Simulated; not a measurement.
## W wire along [100], 5 atoms a period: bands along the axis

What gap, if any, does the W wire along [100], 5 atoms a period have, and how many channels would it open?

Method: DFT PBE, plane waves, PAW; relaxation of a wire's period; PAW set soft_1, in the first sound run; inputs show where later runs differ.

### Step 1. Set-up

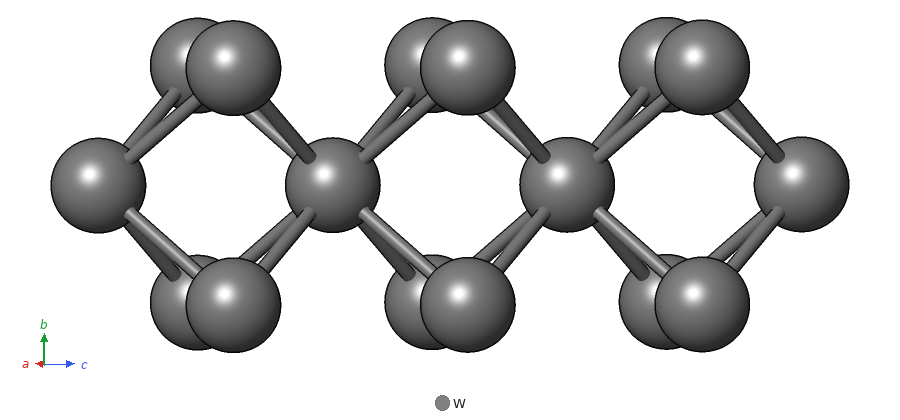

Start, viewed from the side, with the c axis across the page; tungsten grey. 1×1×3 cells are drawn. Some periodic images of atoms are drawn too.

The cell holds 5 atoms: 5 W. Its edges and angles: a = 9.970 Å, b = 9.970 Å, c = 3.170 Å, α = 90.0°, β = 90.0°, γ = 90.0°. Vacuum lies along a and b. The structure's axis is c.

### Step 2. Relaxation of atoms and period

Band widths follow the bond lengths, so the wire is relaxed first. The atoms and the third cell vector are free; the box across stays fixed as vacuum. A Fermi-Dirac smearing is set since the result may be a metal. The pressure printed is a third of the stress's trace over the whole box, vacuum included; only the stress along the axis is relaxed.

input.yaml

```yaml
crystal:
  lattice:
    - [9.97, 0.0, 0.0]
    - [0.0, 9.97, 0.0]
    - [0.0, 0.0, 3.17]
  atoms:
    - { symbol: W, position: [0.5, 0.5, 0.0] }
    - { symbol: W, position: [0.341023069, 0.341023069, 0.5] }
    - { symbol: W, position: [0.341023069, 0.658976931, 0.5] }
    - { symbol: W, position: [0.658976931, 0.341023069, 0.5] }
    - { symbol: W, position: [0.658976931, 0.658976931, 0.5] }
kpoints:
  mp_grid: { grid: [1, 1, 26] }
scf:
  occupations: { method: fermi_dirac, width: 0.05 }
hamiltonian:
  xc: pbe
  pseudopotentials: { kind: paw, paw: { folder: soft_1 } }
relax:
  cell: { fix: [a, b, alpha, beta, gamma] }
  max_steps: 45
  f_tol: 0.03
```

The run is started by

```console
dft run input.yaml --threads 4 --pin off --max-ram 16384MiB --backend cpu --events-out ev --progress --plain --runs-dir out
```

Numbers of over 12 decimals in the logs are rounded to 6 here.

The log of the run:

```text
Engine: dft, x86_64-unknown-linux-gnu
Pseudopotentials: kind: paw
Pseudopotential: W, paw, valence charge 14, recommended cutoff 420 eV (normal), soft_1/W.paw
Functional definition: PBE
  parameter kappa = 0.804
  parameter beta = 0.066725
  exchange = pbe_x(kappa = kappa, mu = beta*pi^2/3)
  correlation = pbe_c(beta = beta)
Crystal: 5 atoms, lattice volume = 315.101 Å³
Basis set: ecut = 420 eV, 6191 PW (Γ), exchange–correlation on 144×144×48 points (8 copies of the dense FFT grid, shifted against one another)
Bands: 42, of which v1, the nominal top of the filled ones, is band 35 counted from 1 (34 counted from 0)
Symmetry: 16 space group operations
Space group: P4/mmm (ITA 123), of the structure as read, at distance tolerance 6.8e-5 Å
k-points: 14 of 26
Non-local potential: W, projectors of the file, l = 0: 3, l = 1: 2, l = 2: 2, l = 3: 1
PAW form: soft (Blöchl's): semilocal exchange-correlation on the pseudo side does not see the compensation charge
PAW one-centre angular grid: W, 590 points (default); XC on 64 Gauss nodes
Initial density: superposition of atomic densities (neutral atoms: chi_scale 0, normalization atom)
Initial wavefunctions: pseudopotential atomic-orbital guess
Functional: x = pbe(κ = 0.804, μ = 0.219515), c = pbe(β = 0.066725)
SCF iter   1: F=—  HF=-51916.456809 eV  |F-HF|=—  |Δ(HF+E_count)|=         —  Δρ=4.47e-2  dr2=3.25e1  ethr=3.10e-3  ⟨swp⟩=7.6  Hψ=2479  notcnv=0
preconditioner: auto → LDOS  [metal: Δε(μ)=0.028 eV  Ē_g=3.482 eV  σ=0.050 eV  W_gap=0.14  n_scr=46 (ndim 8)  ℏωp=11.5 eV  f_vac=0.470  D(μ)=7.53/eV (n_scr^D=46)  β→1.0]
SCF iter   2: F=—  HF=-51914.303501 eV  |F-HF|=—  |Δ(HF+E_count)|=    2.15e0  Δρ=4.11e-2  dr2=3.21e1  ethr=3.10e-3  ⟨swp⟩=4.8  Hψ=1777  notcnv=0
SCF iter   3: F=—  HF=-51911.595272 eV  |F-HF|=—  |Δ(HF+E_count)|=    2.71e0  Δρ=1.14e-2  dr2=1.49e0  ethr=3.10e-3  ⟨swp⟩=4.1  Hψ=1500  notcnv=0
SCF iter   4: F=—  HF=-51911.434889 eV  |F-HF|=—  |Δ(HF+E_count)|=   1.60e-1  Δρ=3.38e-3  dr2=9.45e-2  ethr=2.13e-3  ⟨swp⟩=2.1  Hψ=817  notcnv=0
SCF iter   5: F=—  HF=-51911.442583 eV  |F-HF|=—  |Δ(HF+E_count)|=   7.69e-3  Δρ=1.22e-3  dr2=1.76e-2  ethr=1.35e-4  ⟨swp⟩=2.9  Hψ=952  notcnv=0
SCF iter   6: F=—  HF=-51911.441707 eV  |F-HF|=—  |Δ(HF+E_count)|=   8.76e-4  Δρ=3.98e-4  dr2=1.57e-3  ethr=2.51e-5  ⟨swp⟩=2.0  Hψ=774  notcnv=0
SCF iter   7: F=—  HF=-51911.441849 eV  |F-HF|=—  |Δ(HF+E_count)|=   1.42e-4  Δρ=1.03e-4  dr2=4.56e-5  ethr=2.25e-6  ⟨swp⟩=2.0  Hψ=796  notcnv=0
SCF iter   8: F=—  HF=-51911.442068 eV  |F-HF|=—  |Δ(HF+E_count)|=   2.19e-4  Δρ=3.34e-5  dr2=5.78e-6  ethr=6.51e-8  ⟨swp⟩=2.6  Hψ=838  notcnv=0
SCF iter   9: F=—  HF=-51911.442069 eV  |F-HF|=—  |Δ(HF+E_count)|=   1.11e-6  Δρ=9.26e-6  dr2=1.03e-6  ethr=8.26e-9  ⟨swp⟩=2.1  Hψ=839  notcnv=0
SCF iter  10: F=-51911.442069 eV  HF=-51911.442069 eV  |F-HF|=4.18e-9  |Δ(HF+E_count)|=   4.06e-8  Δρ=2.51e-6  dr2=6.54e-8  ethr=1.43e-10  ⟨swp⟩=4.2  Hψ=2494  notcnv=0
SCF 1 converged in 10 iterations: F = -51911.442069 eV  dr2 = 6.54e-8
  greatest PAW one-centre occupation: 0.999 electrons in one spin orbital (limit 2), on the W atom at site 0 (counted from 0), in its partial waves of l = 0
relax step   1: F+E_penalty+E_count = -51911.44206890 eV  Δ(F+E_penalty+E_count) = +0.000e0 eV  max|allowed force component| = 2.985e0 eV/Å  Δτ_max = 0.0000 Å  P = -9.876 GPa  Ω = 315.101 Å³  fix = [a, b, alpha, beta, gamma]  reactions: a -9.662, b -9.662 GPa  (10 SCF iters, dr2 threshold 1.00e-7 eV, accepted)
Crystal: 5 atoms, lattice volume = 308.654 Å³
Basis set: ecut = 420 eV, 6039 PW (Γ), exchange–correlation on 144×144×48 points (8 copies of the dense FFT grid, shifted against one another)
Initial density: handed on by an earlier stage of this run
Initial wavefunctions: those handed on with the density
SCF iter   1: F=—  HF=-51914.655737 eV  |F-HF|=—  |Δ(HF+E_count)|=         —  Δρ=2.26e-2  dr2=3.88e0  ethr=3.10e-3  ⟨swp⟩=9.8  Hψ=2680  notcnv=0
preconditioner: auto → LDOS  [metal: Δε(μ)=0.055 eV  Ē_g=3.548 eV  σ=0.050 eV  W_gap=0.26  n_scr=46 (ndim 8)  ℏωp=11.6 eV  f_vac=0.531  D(μ)=8.00/eV (n_scr^D=46)  β→1.0]
SCF iter   2: F=—  HF=-51914.227949 eV  |F-HF|=—  |Δ(HF+E_count)|=   4.28e-1  Δρ=8.70e-3  dr2=3.94e-1  ethr=3.10e-3  ⟨swp⟩=3.0  Hψ=1032  notcnv=0  defer=3
SCF iter   3: F=—  HF=-51914.220393 eV  |F-HF|=—  |Δ(HF+E_count)|=   7.56e-3  Δρ=2.66e-3  dr2=7.30e-2  ethr=5.63e-4  ⟨swp⟩=2.4  Hψ=899  notcnv=0  defer=3
SCF iter   4: F=—  HF=-51914.213297 eV  |F-HF|=—  |Δ(HF+E_count)|=   7.10e-3  Δρ=8.23e-4  dr2=4.56e-3  ethr=1.04e-4  ⟨swp⟩=2.7  Hψ=1008  notcnv=0
SCF iter   5: F=—  HF=-51914.213264 eV  |F-HF|=—  |Δ(HF+E_count)|=   3.33e-5  Δρ=2.13e-4  dr2=3.09e-4  ethr=6.52e-6  ⟨swp⟩=2.0  Hψ=816  notcnv=0
SCF iter   6: F=—  HF=-51914.213496 eV  |F-HF|=—  |Δ(HF+E_count)|=   2.32e-4  Δρ=7.30e-5  dr2=2.07e-5  ethr=4.41e-7  ⟨swp⟩=2.4  Hψ=877  notcnv=0
SCF iter   7: F=—  HF=-51914.213516 eV  |F-HF|=—  |Δ(HF+E_count)|=   2.01e-5  Δρ=3.11e-5  dr2=5.25e-6  ethr=2.95e-8  ⟨swp⟩=2.0  Hψ=832  notcnv=0
SCF iter   8: F=-51914.213517 eV  HF=-51914.213517 eV  |F-HF|=7.70e-8  |Δ(HF+E_count)|=   5.64e-7  Δρ=7.46e-6  dr2=1.91e-7  ethr=7.14e-10  ⟨swp⟩=4.3  Hψ=2421  notcnv=0
SCF 2 converged in 8 iterations: F = -51914.213517 eV  dr2 = 1.91e-7
relax step   2: F+E_penalty+E_count = -51914.21351695 eV  Δ(F+E_penalty+E_count) = -2.771e0 eV  max|allowed force component| = 1.279e0 eV/Å  Δτ_max = 0.1940 Å  P = -3.280 GPa  Ω = 308.654 Å³  energy of the carried Pulay correction = +7.088e-4 eV  fix = [a, b, alpha, beta, gamma]  reactions: a -3.879, b -3.879 GPa  (8 SCF iters, dr2 threshold 5.00e-7 eV, accepted)
Crystal: 5 atoms, lattice volume = 319.350 Å³
Basis set: ecut = 420 eV, 6247 PW (Γ), exchange–correlation on 144×144×48 points (8 copies of the dense FFT grid, shifted against one another)
SCF iter   1: F=—  HF=-51914.875954 eV  |F-HF|=—  |Δ(HF+E_count)|=         —  Δρ=2.33e-2  dr2=4.17e0  ethr=3.10e-3  ⟨swp⟩=10.9  Hψ=2846  notcnv=0
preconditioner: auto → LDOS  [metal: Δε(μ)=0.016 eV  Ē_g=4.131 eV  σ=0.050 eV  W_gap=0.08  n_scr=46 (ndim 8)  ℏωp=11.4 eV  f_vac=0.572  D(μ)=8.19/eV (n_scr^D=54)  β→1.0]
SCF iter   2: F=—  HF=-51914.565850 eV  |F-HF|=—  |Δ(HF+E_count)|=   3.10e-1  Δρ=1.44e-2  dr2=2.22e0  ethr=3.10e-3  ⟨swp⟩=3.2  Hψ=1088  notcnv=0  defer=7
SCF iter   3: F=—  HF=-51914.359478 eV  |F-HF|=—  |Δ(HF+E_count)|=   2.06e-1  Δρ=2.77e-3  dr2=6.91e-2  ethr=3.10e-3  ⟨swp⟩=2.3  Hψ=1043  notcnv=0  defer=2
SCF iter   4: F=—  HF=-51914.356591 eV  |F-HF|=—  |Δ(HF+E_count)|=   2.89e-3  Δρ=8.65e-4  dr2=2.16e-3  ethr=9.88e-5  ⟨swp⟩=2.1  Hψ=967  notcnv=0  defer=2
SCF iter   5: F=—  HF=-51914.358114 eV  |F-HF|=—  |Δ(HF+E_count)|=   1.52e-3  Δρ=3.20e-4  dr2=4.00e-4  ethr=3.08e-6  ⟨swp⟩=2.5  Hψ=1032  notcnv=0  defer=2
SCF iter   6: F=—  HF=-51914.358609 eV  |F-HF|=—  |Δ(HF+E_count)|=   4.95e-4  Δρ=1.34e-4  dr2=4.05e-5  ethr=5.72e-7  ⟨swp⟩=2.0  Hψ=830  notcnv=0  defer=2
SCF iter   7: F=—  HF=-51914.358680 eV  |F-HF|=—  |Δ(HF+E_count)|=   7.09e-5  Δρ=3.71e-5  dr2=3.43e-6  ethr=5.78e-8  ⟨swp⟩=2.1  Hψ=814  notcnv=0  defer=2
SCF iter   8: F=-51914.358687 eV  HF=-51914.358686 eV  |F-HF|=5.91e-7  |Δ(HF+E_count)|=   6.44e-6  Δρ=1.13e-5  dr2=1.91e-7  ethr=7.14e-10  ⟨swp⟩=6.1  Hψ=2287  notcnv=0
SCF 3 converged in 8 iterations: F = -51914.358687 eV  dr2 = 1.91e-7
  greatest PAW one-centre occupation: 1.000 electrons in one spin orbital (limit 2), on the W atom at site 0 (counted from 0), in its partial waves of l = 0
relax step   3: F+E_penalty+E_count = -51914.35868678 eV  Δ(F+E_penalty+E_count) = -1.452e-1 eV  max|allowed force component| = 1.602e0 eV/Å  Δτ_max = 0.1979 Å  P = +4.754 GPa  Ω = 319.350 Å³  energy of the carried Pulay correction = -4.593e-4 eV  fix = [a, b, alpha, beta, gamma]  reactions: a +4.190, b +4.190 GPa  (8 SCF iters, dr2 threshold 5.00e-7 eV, accepted)
[...]
relax step   4: F+E_penalty+E_count = -51914.68289640 eV  Δ(F+E_penalty+E_count) = -3.242e-1 eV  max|allowed force component| = 2.337e-1 eV/Å  Δτ_max = 0.0815 Å  P = -0.202 GPa  Ω = 320.802 Å³  energy of the carried Pulay correction = -6.149e-4 eV  fix = [a, b, alpha, beta, gamma]  reactions: a -0.658, b -0.658 GPa  (8 SCF iters, dr2 threshold 5.00e-7 eV, accepted)
[...]
relax step   5: F+E_penalty+E_count = -51914.73962680 eV  Δ(F+E_penalty+E_count) = -5.673e-2 eV  max|allowed force component| = 4.480e-2 eV/Å  Δτ_max = 0.0325 Å  P = +0.162 GPa  Ω = 328.131 Å³  energy of the carried Pulay correction = -1.389e-3 eV  fix = [a, b, alpha, beta, gamma]  reactions: a -0.120, b -0.120 GPa  (7 SCF iters, dr2 threshold 5.00e-7 eV, accepted)
[...]
relax step   6: F+E_penalty+E_count = -51914.77801876 eV  Δ(F+E_penalty+E_count) = -3.839e-2 eV  max|allowed force component| = 1.012e-1 eV/Å  Δτ_max = 0.0400 Å  P = +0.344 GPa  Ω = 339.580 Å³  energy of the carried Pulay correction = -2.564e-3 eV  fix = [a, b, alpha, beta, gamma]  reactions: a +0.264, b +0.264 GPa  (7 SCF iters, dr2 threshold 5.00e-7 eV, accepted)
[...]
relax step   7: F+E_penalty+E_count = -51914.78291171 eV  Δ(F+E_penalty+E_count) = -4.893e-3 eV  max|allowed force component| = 4.506e-2 eV/Å  Δτ_max = 0.0088 Å  P = +0.141 GPa  Ω = 343.874 Å³  energy of the carried Pulay correction = -2.995e-3 eV  fix = [a, b, alpha, beta, gamma]  reactions: a +0.126, b +0.126 GPa  (6 SCF iters, dr2 threshold 5.00e-7 eV, accepted)
[...]
relax step   8: F+E_penalty+E_count = -51914.78336084 eV  Δ(F+E_penalty+E_count) = -4.491e-4 eV  max|allowed force component| = 2.393e-3 eV/Å  Δτ_max = 0.0013 Å  P = +0.010 GPa  Ω = 345.205 Å³  energy of the carried Pulay correction = -3.127e-3 eV  fix = [a, b, alpha, beta, gamma]  reactions: a +0.011, b +0.011 GPa  (6 SCF iters, dr2 threshold 1.27e-7 eV, accepted)
Initial wavefunctions: pseudopotential atomic-orbital guess (no wavefunctions were taken with the density)
iter 1 solved again at ethr=2.97e-7 eV; its pass at ethr=3.10e-3 eV (dr2=2.08e-4 eV) is discarded
SCF iter   1: F=—  HF=-51914.786018 eV  |F-HF|=—  |Δ(HF+E_count)|=         —  Δρ=2.16e-4  dr2=1.90e-5  ethr=2.97e-7  ⟨swp⟩=4.3  Hψ=4114  notcnv=0
preconditioner: auto → LDOS  [metal: Δε(μ)=0.025 eV  Ē_g=3.496 eV  σ=0.050 eV  W_gap=0.13  n_scr=54 (ndim 8)  ℏωp=10.9 eV  f_vac=0.564  D(μ)=9.81/eV (n_scr^D=62)  β→1.0]
SCF iter   2: F=—  HF=-51914.787926 eV  |F-HF|=—  |Δ(HF+E_count)|=   1.91e-3  Δρ=2.52e-5  dr2=5.83e-6  ethr=2.72e-8  ⟨swp⟩=3.5  Hψ=1279  notcnv=0
SCF iter   3: F=—  HF=-51914.788114 eV  |F-HF|=—  |Δ(HF+E_count)|=   1.88e-4  Δρ=7.52e-6  dr2=3.23e-7  ethr=8.32e-9  ⟨swp⟩=2.0  Hψ=797  notcnv=0
SCF iter   4: F=—  HF=-51914.788115 eV  |F-HF|=—  |Δ(HF+E_count)|=   1.57e-6  Δρ=3.83e-6  dr2=1.72e-7  ethr=4.61e-10  ⟨swp⟩=2.1  Hψ=971  notcnv=0
SCF iter   5: F=—  HF=-51914.788115 eV  |F-HF|=—  |Δ(HF+E_count)|=   1.78e-8  Δρ=1.44e-6  dr2=1.34e-8  ethr=2.46e-10  ⟨swp⟩=2.0  Hψ=892  notcnv=0
SCF iter   6: F=—  HF=-51914.788115 eV  |F-HF|=—  |Δ(HF+E_count)|=  5.53e-10  Δρ=3.61e-7  dr2=4.70e-10  ethr=1.92e-11  ⟨swp⟩=2.2  Hψ=974  notcnv=0
SCF iter   7: F=—  HF=-51914.788115 eV  |F-HF|=—  |Δ(HF+E_count)|=  2.04e-10  Δρ=1.82e-7  dr2=1.83e-10  ethr=1.00e-12  ⟨swp⟩=2.1  Hψ=822  notcnv=0
SCF iter   8: F=-51914.788115 eV  HF=-51914.788115 eV  |F-HF|=2.18e-11  |Δ(HF+E_count)|=  5.09e-11  Δρ=6.44e-8  dr2=1.08e-11  ethr=1.00e-12  ⟨swp⟩=3.9  Hψ=2357  notcnv=0
SCF 9 converged in 8 iterations: F = -51914.788115 eV  dr2 = 1.08e-11
relax step   9: F+E_penalty+E_count = -51914.78811518 eV  Δ(F+E_penalty+E_count) = -4.754e-3 eV  max|allowed force component| = 3.002e-3 eV/Å  Δτ_max = 0.0000 Å  P = +0.015 GPa  Ω = 345.205 Å³  fix = [a, b, alpha, beta, gamma]  reactions: a +0.014, b +0.014 GPa  stress off target by 1.57e-2 GPa on what of the cell is left free  SCF on the basis re-selected at this cell (its energy is not comparable with the rows above)  (8 SCF iters)
basis re-selected at this cell: Δ(F+E_penalty+E_count) = -4.754e-3 eV, ΔP = +0.005 GPa vs the last step (what re-selecting the basis moved, of the pressure what is left beyond the Pulay correction that the steps carried, after the strain that the cell walked since its last selection, with what the two solves' SCF thresholds leave and, on support functions, any second-order correction that the steps lacked; it is no m [...]
SCF converged after 8 iterations
Free energy (F): -51914.788115 eV
Harris-Foulkes:  -51914.788115 eV  (|F-HF|=2.18e-11)
Internal energy: -51914.709467 eV  (E = F + TS)
E sigma→0 (E₀):  -51914.748791 eV
Entropy (-TS):   -0.078648 eV (-15.730 meV/atom)
Fermi energy:    2.573416 eV
--- Per-component energies (eV) ---
  E_band       = -1767.677582
  E_kinetic    = 2109.222228
  E_local      = -20712.307491  (includes V_loc(G=0)·N_el)
  E_nonlocal   = -118.321744
  E_hartree    = 9455.331393
  E_xc         = -1327.174233
  E_vxc        = -1141.109841  (∫ρ·V_xc dr)
  E_paw        = -42891.511423  (= ΣΔE_a)
  E_vpaw       = -815.824125  (= ΣTr[D̂ρ^β])
  E_aug_tail   = 0.000772  (compensation charges beyond the density's cutoff)
  E_ewald      = 1570.051031
  E_smearing   = -0.078648  (= −TS)
  E_closure    = -0.000000  (closes the sum)
  Σ components = -51914.788115   (vs F -51914.788115, Δ=0.00e0)
--- Forces (eV/Å), atoms counted from 1 ---
  atom   1  W     -0.00000000     0.00000000     0.00000000
  atom   2  W      0.00300154     0.00300154     0.00000000
  atom   3  W      0.00300154    -0.00300154     0.00000000
  atom   4  W     -0.00300154     0.00300154     0.00000000
  atom   5  W     -0.00300154    -0.00300154     0.00000000
  max |Σ_I F_I| component: 1.73e-18 eV/Å
--- Stress (GPa, compression-positive) ---
        0.014063       0.000000       0.000000
        0.000000       0.014063       0.000000
        0.000000       0.000000       0.015669
  P = ⅓ Tr σ = 0.0146 GPa (0.146 kbar)
--- Relaxed structure (8 steps of the walk, 8 accepted, 1 SCFs on fresh bases) ---
  F+E_penalty+E_count = -51914.78811518 eV   max|allowed force component| = 3.002e-3 eV/Å   (the final SCF, on the basis selected at the relaxed cell)
  cell:  # Å, volume = 345.2055 Å³
    - [9.97, 0.0, 0.0]
    - [0.0, 9.97, 0.0]
    - [0.0, 0.0, 3.472861]
  atoms:
    - { symbol: W, position: [0.5, 0.5, 0.0] }
    - { symbol: W, position: [0.368897, 0.368897, 0.500000] }
    - { symbol: W, position: [0.368897, 0.631103, 0.500000] }
    - { symbol: W, position: [0.631103, 0.368897, 0.500000] }
    - { symbol: W, position: [0.631103, 0.631103, 0.500000] }
```

Run time: 40 s. Hardware: 4 threads of Intel Xeon Platinum 8259CL at 2.50GHz (Skylake/Cascade Lake), shared host; peak memory 0.81 GiB.

[end of part 1 of 2]

[Logs are printed without paths, hosts, clocks, repeated set-up lines and the standing remarks that a program may print on its own settings, such as how far it seeks lower states.]

[Hosts, paths, dates, database ids (printed as entryN), source tags and the programs' standing remarks are cut or masked in the printed files.]
